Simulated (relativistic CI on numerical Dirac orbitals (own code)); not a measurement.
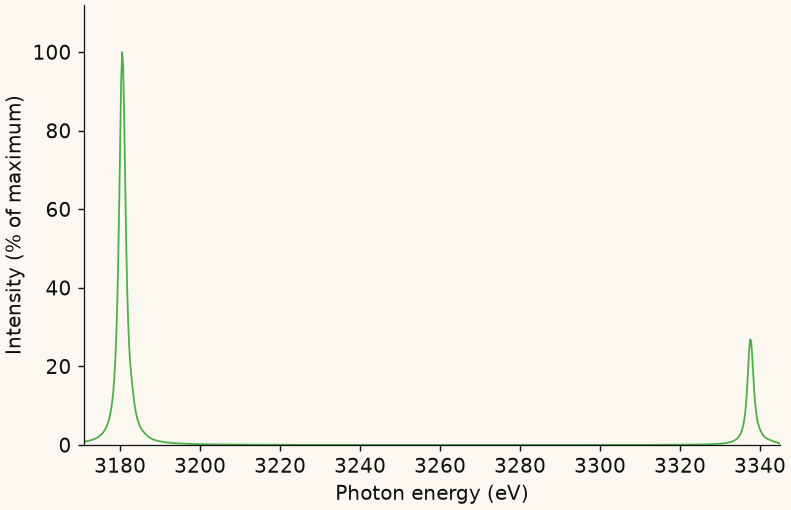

Computed core-level spectrum (absorption) of an ion of charge +4 in a field of D3d symmetry with 10Dq = 22,350, Dσ = 170, Dτ = −300 cm⁻¹. Multiplet model: relativistic Dirac–Coulomb–Breit theory, one configuration a step, Slater integrals scaled by 0.8, 300 K, Voigt broadening (Lorentzian 1.6 eV, Gaussian 0.5 eV full widths), computed with a radial Dirac CI code.

Which element and which edge or line is it?

L₂,₃ X-ray absorption of Pd⁴⁺ (palladium, Z = 46), initial configuration [Kr] 4d⁶. The main maxima lie at 3180.5 eV (100) and 3337.6 eV (27), heights in % of the largest; the centroid is at 3213.2 eV. The lower edge holds 0.79 of the intensity (branching ratio, edges parted at 3264 eV), and the core spin-orbit splitting of the orbitals is 162 eV. The ground state has S = 0.17.

Known limits: free-ion energies, so absolute edge positions are off by a few eV from solids.
